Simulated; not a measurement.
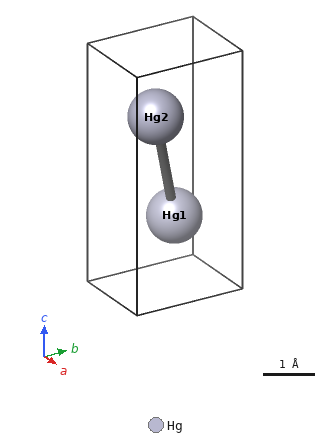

**Figure 1.** The structure as given in the input (ball-and-stick view of the cell of the calculation, seen slightly off an axis; atoms are numbered from 1 in the order of the input). An atom can appear more than once, as a periodic image.

**Geometry relaxation of Hg (part 1 of 2)**

Hg (P6₃/mmc, 2 atoms in the cell), computed with DFT, PBEsol, PAW with the program's default frozen-core files, scalar-relativistic, no spin polarisation.

Its volume is 0.88 times that of the source entry. It belongs to a series of runs on one base structure; here: shape and atoms relaxed at 0.88 of the volume. Figures and captions count atoms from 1; the log counts them from 0 in places.

Input
```yaml
crystal:
  lattice:
    - [3.1471410108, 0.0, 0.0]
    - [-1.5735705054, 2.7255040647, 0.0]
    - [0.0, 0.0, 4.8608147229]
  atoms:
    - { symbol: Hg, position: [0.3333333333, 0.6666666667, 0.25] }
    - { symbol: Hg, position: [0.6666666667, 0.3333333333, 0.75] }
kpoints:
  mp_grid: { grid: [15, 15, 8] }
scf:
  occupations: { method: fermi_dirac, width: 0.08 }
hamiltonian:
  xc: pbesol
  pseudopotentials: { kind: paw }
output:
  forces: true
  stress: true
  write_density: true
  write_potential: true
  elf: true
  volumetric_format: npy
relax:
  f_tol: 0.005
  max_steps: 30
  cell: { stress_tol: 0.06, fix: [volume] }
```

Machine: 1 thread of Arm Neoverse V1, 112 GiB of memory available, shared host.

Run as:
```bash
dft run input.yaml --threads 1 --pin off --max-ram 2048MiB --backend cpu --events-out ev --progress --plain --runs-dir out
```

Log
```
Engine: dft, aarch64-unknown-linux-gnu
Pseudopotentials: kind: paw
Pseudopotential: Hg, paw, valence charge 20, recommended cutoff 420 eV (normal), Hg.paw
Functional definition: PBEsol
  exchange = pbesol_x
  correlation = pbesol_c
Crystal: 2 atoms, lattice volume = 41.694 Å³
Basis set: ecut = 420 eV, 797 PW (Γ), exchange–correlation on 48×48×72 points (8 copies of the dense FFT grid, shifted against one another)
Bands: 24, of which v1, the nominal top of the filled ones, is band 20 counted from 1 (19 counted from 0)
Symmetry: 24 space group operations
Space group: P63/mmc (ITA 194), of the structure as read, at distance tolerance 3.5e-5 Å
k-points: 135 of 1800
Non-local potential: Hg, projectors of the file, l = 0: 3, l = 1: 2, l = 2: 2, l = 3: 1
PAW form: soft (Blöchl's): semilocal exchange-correlation on the pseudo side does not see the compensation charge
PAW frozen core: Hg, regenerated for the run's functional, and the local potential with it (the file was generated under x = pbe(κ = 0.804, μ = 0.2195149727645171), c = pbe(β = 0.06672455060314922))
PAW one-centre angular grid: Hg, 590 points (default); XC on 64 Gauss nodes
Initial density: superposition of atomic densities (neutral atoms: chi_scale 0, normalization atom), corrected by the library's trained network
Initial wavefunctions: pseudopotential atomic-orbital guess
Functional: x = pbesol(κ = 0.804, μ = 0.12345679012345678), c = pbesol(β = 0.046)
SCF iter   1: F=—  HF=-27335.892101 eV  |F-HF|=—  |Δ(HF+E_count)|=         —  Δρ=3.73e-3  dr2=3.96e-3  ethr=1.77e-3  ⟨swp⟩=5.4  Hψ=12384  notcnv=0
preconditioner: auto → Kerker (q_TF=auto, 2.710 Å⁻¹)  [metal: Δε(μ)=0.044 eV  Ē_g=12.172 eV  σ=0.080 eV  W_gap=0.14  n_scr=22 (ndim 8)  ℏωp=28.2 eV  f_vac=0.000  D(μ)=0.62/eV (n_scr^D=2)]
SCF iter   2: F=—  HF=-27335.892071 eV  |F-HF|=—  |Δ(HF+E_count)|=   3.08e-5  Δρ=1.70e-3  dr2=5.86e-4  ethr=9.90e-6  ⟨swp⟩=2.2  Hψ=5821  notcnv=0
SCF iter   3: F=—  HF=-27335.891949 eV  |F-HF|=—  |Δ(HF+E_count)|=   1.22e-4  Δρ=4.58e-4  dr2=2.49e-5  ethr=1.46e-6  ⟨swp⟩=2.0  Hψ=4829  notcnv=0
SCF iter   4: F=—  HF=-27335.891949 eV  |F-HF|=—  |Δ(HF+E_count)|=   2.32e-7  Δρ=4.08e-5  dr2=6.62e-7  ethr=6.23e-8  ⟨swp⟩=2.4  Hψ=5668  notcnv=0
SCF iter   5: F=—  HF=-27335.891949 eV  |F-HF|=—  |Δ(HF+E_count)|=   7.32e-9  Δρ=1.61e-5  dr2=1.10e-7  ethr=1.66e-9  ⟨swp⟩=2.2  Hψ=5555  notcnv=0
SCF iter   6: F=-27335.891948 eV  HF=-27335.891948 eV  |F-HF|=3.22e-9  |Δ(HF+E_count)|=   1.88e-8  Δρ=4.03e-6  dr2=8.92e-9  ethr=2.50e-10  ⟨swp⟩=6.7  Hψ=16518  notcnv=0
SCF 1 converged in 6 iterations: F = -27335.891948 eV  dr2 = 8.92e-9
  greatest PAW one-centre occupation: 1.000 electrons in one spin orbital (limit 2), on the Hg atom at site 1 (counted from 0), in its partial waves of l = 0
relax step   1: F+E_penalty+E_count = -27335.89194849 eV  Δ(F+E_penalty+E_count) = +0.000e0 eV  max|allowed force component| = 5.204e-18 eV/Å  Δτ_max = 0.0000 Å  P = +6.805 GPa  Ω = 41.694 Å³  fix = [volume]  reactions: volume +6.805 GPa  (6 SCF iters, dr2 threshold 1.00e-7 eV, accepted)
Initial density: handed on by an earlier stage of this run
Initial wavefunctions: those handed on with the density
iter 1 solved again at ethr=5.42e-8 eV; its pass at ethr=3.10e-3 eV (dr2=2.17e-5 eV) is discarded
SCF iter   1: F=—  HF=-27335.893607 eV  |F-HF|=—  |Δ(HF+E_count)|=         —  Δρ=3.28e-4  dr2=2.41e-5  ethr=5.42e-8  ⟨swp⟩=2.8  Hψ=18463  notcnv=0
preconditioner: auto → Kerker (q_TF=auto, 2.710 Å⁻¹)  [metal: Δε(μ)=0.033 eV  Ē_g=12.217 eV  σ=0.080 eV  W_gap=0.10  n_scr=22 (ndim 8)  ℏωp=28.2 eV  f_vac=0.000  D(μ)=0.64/eV (n_scr^D=2)]
SCF iter   2: F=—  HF=-27335.893608 eV  |F-HF|=—  |Δ(HF+E_count)|=   1.69e-6  Δρ=2.09e-4  dr2=1.06e-5  ethr=5.42e-8  ⟨swp⟩=1.0  Hψ=3240  notcnv=0
SCF iter   3: F=—  HF=-27335.893610 eV  |F-HF|=—  |Δ(HF+E_count)|=   1.54e-6  Δρ=2.70e-5  dr2=3.63e-7  ethr=2.65e-8  ⟨swp⟩=1.0  Hψ=3240  notcnv=0
SCF iter   4: F=-27335.893610 eV  HF=-27335.893610 eV  |F-HF|=3.42e-9  |Δ(HF+E_count)|=   4.11e-8  Δρ=4.58e-6  dr2=9.67e-9  ethr=5.00e-10  ⟨swp⟩=7.2  Hψ=17886  notcnv=0
SCF 2 converged in 4 iterations: F = -27335.893610 eV  dr2 = 9.67e-9
relax step   2: F+E_penalty+E_count = -27335.89360972 eV  Δ(F+E_penalty+E_count) = -1.661e-3 eV  max|allowed force component| = 1.041e-17 eV/Å  Δτ_max = 0.0000 Å  P = +6.758 GPa  Ω = 41.694 Å³  energy of the carried Pulay correction = +2.914e-8 eV  fix = [volume]  reactions: volume +6.758 GPa  (4 SCF iters, dr2 threshold 2.00e-7 eV, accepted)
Basis set: ecut = 420 eV, 785 PW (Γ), exchange–correlation on 48×48×72 points (8 copies of the dense FFT grid, shifted against one another)
iter 1 solved again at ethr=2.69e-6 eV; its pass at ethr=3.10e-3 eV (dr2=1.07e-3 eV) is discarded
SCF iter   1: F=—  HF=-27335.894076 eV  |F-HF|=—  |Δ(HF+E_count)|=         —  Δρ=2.06e-3  dr2=1.03e-3  ethr=2.69e-6  ⟨swp⟩=1.9  Hψ=19556  notcnv=0
preconditioner: auto → Kerker (q_TF=auto, 2.710 Å⁻¹)  [metal: Δε(μ)=0.029 eV  Ē_g=12.273 eV  σ=0.080 eV  W_gap=0.09  n_scr=22 (ndim 8)  ℏωp=28.2 eV  f_vac=0.000  D(μ)=0.79/eV (n_scr^D=2)]
SCF iter   2: F=—  HF=-27335.894160 eV  |F-HF|=—  |Δ(HF+E_count)|=   8.42e-5  Δρ=1.34e-3  dr2=4.87e-4  ethr=2.58e-6  ⟨swp⟩=1.0  Hψ=3240  notcnv=0
SCF iter   3: F=—  HF=-27335.894220 eV  |F-HF|=—  |Δ(HF+E_count)|=   5.97e-5  Δρ=1.74e-4  dr2=1.64e-5  ethr=1.22e-6  ⟨swp⟩=1.0  Hψ=3240  notcnv=0
SCF iter   4: F=—  HF=-27335.894211 eV  |F-HF|=—  |Δ(HF+E_count)|=   8.86e-6  Δρ=2.70e-5  dr2=2.50e-7  ethr=4.09e-8  ⟨swp⟩=2.6  Hψ=5283  notcnv=0
SCF iter   5: F=-27335.894211 eV  HF=-27335.894211 eV  |F-HF|=2.15e-9  |Δ(HF+E_count)|=   1.97e-8  Δρ=5.78e-6  dr2=6.92e-9  ethr=5.00e-10  ⟨swp⟩=7.0  Hψ=17170  notcnv=0
SCF 3 converged in 5 iterations: F = -27335.894211 eV  dr2 = 6.92e-9
relax step   3: F+E_penalty+E_count = -27335.89421105 eV  Δ(F+E_penalty+E_count) = -6.013e-4 eV  max|allowed force component| = 3.932e-17 eV/Å  Δτ_max = 0.0000 Å  P = +6.527 GPa  Ω = 41.694 Å³  energy of the carried Pulay correction = +2.415e-7 eV  fix = [volume]  reactions: volume +6.527 GPa  (5 SCF iters, dr2 threshold 2.00e-7 eV, accepted)
iter 1 solved again at ethr=5.59e-7 eV; its pass at ethr=3.10e-3 eV (dr2=2.24e-4 eV) is discarded
SCF iter   1: F=—  HF=-27335.897236 eV  |F-HF|=—  |Δ(HF+E_count)|=         —  Δρ=9.71e-4  dr2=2.22e-4  ethr=5.59e-7  ⟨swp⟩=1.1  Hψ=18662  notcnv=0
preconditioner: auto → Kerker (q_TF=auto, 2.710 Å⁻¹)  [metal: Δε(μ)=0.005 eV  Ē_g=12.238 eV  σ=0.080 eV  W_gap=0.02  n_scr=22 (ndim 8)  ℏωp=28.2 eV  f_vac=0.000  D(μ)=0.71/eV (n_scr^D=2)]
SCF iter   2: F=—  HF=-27335.897253 eV  |F-HF|=—  |Δ(HF+E_count)|=   1.71e-5  Δρ=6.23e-4  dr2=1.01e-4  ethr=5.55e-7  ⟨swp⟩=1.0  Hψ=3240  notcnv=0
SCF iter   3: F=—  HF=-27335.897269 eV  |F-HF|=—  |Δ(HF+E_count)|=   1.59e-5  Δρ=8.44e-5  dr2=3.70e-6  ethr=2.53e-7  ⟨swp⟩=1.0  Hψ=3240  notcnv=0
SCF iter   4: F=-27335.897268 eV  HF=-27335.897268 eV  |F-HF|=1.23e-8  |Δ(HF+E_count)|=   8.61e-7  Δρ=1.32e-5  dr2=6.45e-8  ethr=5.00e-10  ⟨swp⟩=5.6  Hψ=20081  notcnv=0
SCF 4 converged in 4 iterations: F = -27335.897268 eV  dr2 = 6.45e-8
relax step   4: F+E_penalty+E_count = -27335.89726824 eV  Δ(F+E_penalty+E_count) = -3.057e-3 eV  max|allowed force component| = 2.313e-17 eV/Å  Δτ_max = 0.0000 Å  P = +6.627 GPa  Ω = 41.694 Å³  energy of the carried Pulay correction = +1.443e-7 eV  fix = [volume]  reactions: volume +6.627 GPa  (4 SCF iters, dr2 threshold 2.00e-7 eV, accepted)
iter 1 solved again at ethr=2.40e-7 eV; its pass at ethr=3.10e-3 eV (dr2=9.62e-5 eV) is discarded
SCF iter   1: F=—  HF=-27335.897281 eV  |F-HF|=—  |Δ(HF+E_count)|=         —  Δρ=1.33e-4  dr2=4.94e-6  ethr=2.40e-7  ⟨swp⟩=2.2  Hψ=15225  notcnv=0
preconditioner: auto → Kerker (q_TF=auto, 2.710 Å⁻¹)  [metal: Δε(μ)=0.025 eV  Ē_g=12.232 eV  σ=0.080 eV  W_gap=0.08  n_scr=22 (ndim 8)  ℏωp=28.2 eV  f_vac=0.000  D(μ)=0.69/eV (n_scr^D=2)]
SCF iter   2: F=—  HF=-27335.897287 eV  |F-HF|=—  |Δ(HF+E_count)|=   5.46e-6  Δρ=8.83e-5  dr2=2.44e-6  ethr=1.23e-8  ⟨swp⟩=1.5  Hψ=3907  notcnv=0
SCF iter   3: F=—  HF=-27335.897287 eV  |F-HF|=—  |Δ(HF+E_count)|=   1.38e-7  Δρ=1.25e-5  dr2=7.15e-8  ethr=6.11e-9  ⟨swp⟩=1.0  Hψ=3240  notcnv=0
SCF iter   4: F=-27335.897287 eV  HF=-27335.897287 eV  |F-HF|=2.08e-9  |Δ(HF+E_count)|=   2.65e-8  Δρ=3.44e-6  dr2=3.68e-9  ethr=2.96e-11  ⟨swp⟩=6.7  Hψ=16578  notcnv=0
SCF 5 converged in 4 iterations: F = -27335.897287 eV  dr2 = 3.68e-9
relax step   5: F+E_penalty+E_count = -27335.89728694 eV  Δ(F+E_penalty+E_count) = -1.870e-5 eV  max|allowed force component| = 2.313e-17 eV/Å  Δτ_max = 0.0000 Å  P = +6.640 GPa  Ω = 41.694 Å³  energy of the carried Pulay correction = +1.298e-7 eV  fix = [volume]  reactions: volume +6.640 GPa  (4 SCF iters, dr2 threshold 1.19e-8 eV, accepted)
Initial wavefunctions: pseudopotential atomic-orbital guess (no wavefunctions were taken with the density)
iter 1 solved again at ethr=2.76e-9 eV; its pass at ethr=3.10e-3 eV (dr2=1.11e-6 eV) is discarded
SCF iter   1: F=—  HF=-27335.897215 eV  |F-HF|=—  |Δ(HF+E_count)|=         —  Δρ=2.97e-4  dr2=9.55e-7  ethr=2.76e-9  ⟨swp⟩=4.5  Hψ=22625  notcnv=0
SCF iter   2: F=—  HF=-27335.897250 eV  |F-HF|=—  |Δ(HF+E_count)|=   3.58e-5  Δρ=1.51e-4  dr2=2.52e-7  ethr=2.39e-9  ⟨swp⟩=1.0  Hψ=3240  notcnv=0
SCF iter   3: F=—  HF=-27335.897262 eV  |F-HF|=—  |Δ(HF+E_count)|=   1.18e-5  Δρ=1.56e-6  dr2=5.02e-10  ethr=6.30e-10  ⟨swp⟩=1.1  Hψ=3322  notcnv=0
SCF iter   4: F=—  HF=-27335.897262 eV  |F-HF|=—  |Δ(HF+E_count)|=  5.64e-10  Δρ=4.79e-7  dr2=7.78e-11  ethr=1.00e-12  ⟨swp⟩=6.5  Hψ=15623  notcnv=0
SCF iter   5: F=-27335.897262 eV  HF=-27335.897262 eV  |F-HF|=7.28e-12  |Δ(HF+E_count)|=  7.28e-12  Δρ=1.02e-7  dr2=3.67e-12  ethr=1.00e-12  ⟨swp⟩=5.0  Hψ=13092  notcnv=0
SCF 6 converged in 5 iterations: F = -27335.897262 eV  dr2 = 3.67e-12
relax step   6: F+E_penalty+E_count = -27335.89726230 eV  Δ(F+E_penalty+E_count) = +2.465e-5 eV  max|allowed force component| = 2.544e-17 eV/Å  Δτ_max = 0.0000 Å  P = +6.638 GPa  Ω = 41.694 Å³  fix = [volume]  reactions: volume +6.638 GPa  stress off target by 3.64e-2 GPa on what of the cell is left free  SCF on the basis re-selected at this cell (its energy is not comparable with the rows above)  (5 SCF iters)
```

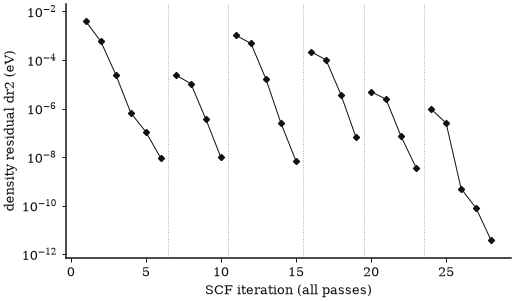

**Figure 2.** Convergence of the self-consistent field: density residual dr2 against the SCF iteration. The dotted lines part the SCF passes of the relaxation: geometry steps, rejected trials and re-solves on a re-selected basis. The 6 passes take 4 to 6 iterations each, 28 in all.

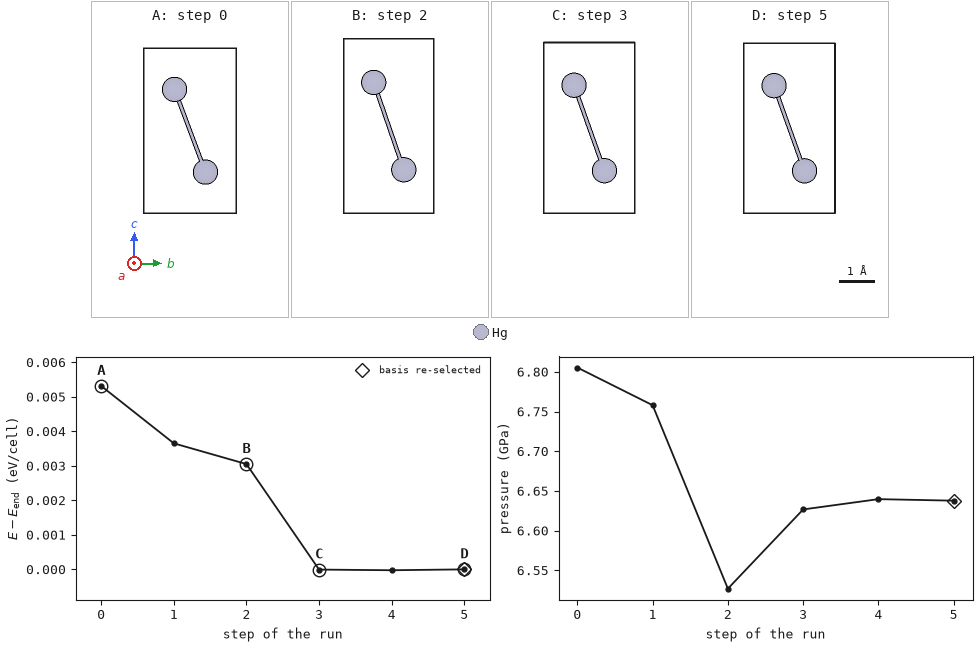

**Figure 3.** Frames of the relaxation (ball-and-stick view of the cell of the calculation, along the a axis) above the curves, on which the letters mark them (the first geometry is step 0 here and step 1 in the log).

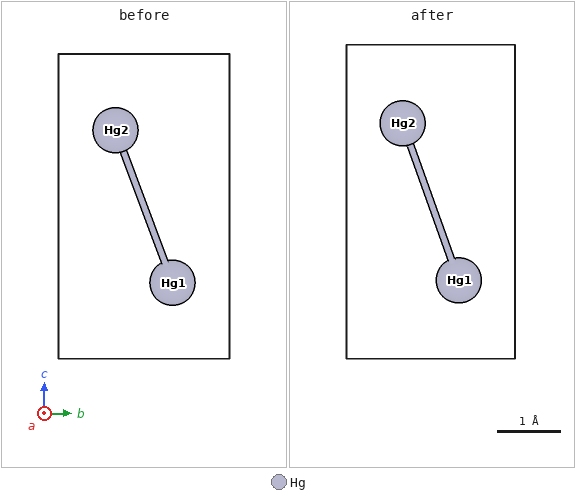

**Figure 4.** Before (left) and after (right) the relaxation, at one scale (ball-and-stick view of the cell of the calculation, along the a axis). The atoms keep their places relative to the cell (all moves are under 0.005 Å). The drawn cell changes at constant volume: a = b 3.147 → 3.101 Å (−1.5 %), c 4.861 → 5.008 Å (+3.0 %). Among the contacts that change: Hg1–Hg1 3.147 → 3.101 Å, Hg1–Hg2 3.035 → 3.078 Å. The space group stays P6_3/mmc (No. 194). The energy falls by 5.3 meV per cell of the calculation in 4 geometry steps. All forces vanish by symmetry, so only the cell relaxes. The pressure goes from 6.81 to 6.64 GPa. A last SCF at the same geometry on a re-selected plane-wave basis shifts the energy by +0.0 meV per cell of the calculation. (Atoms are counted from 1 in the order of the input.)

Run time: the run behind this (2 atoms in its input) took 35 s on one thread of Arm Neoverse V1. The machine was shared, and the program was a development build.
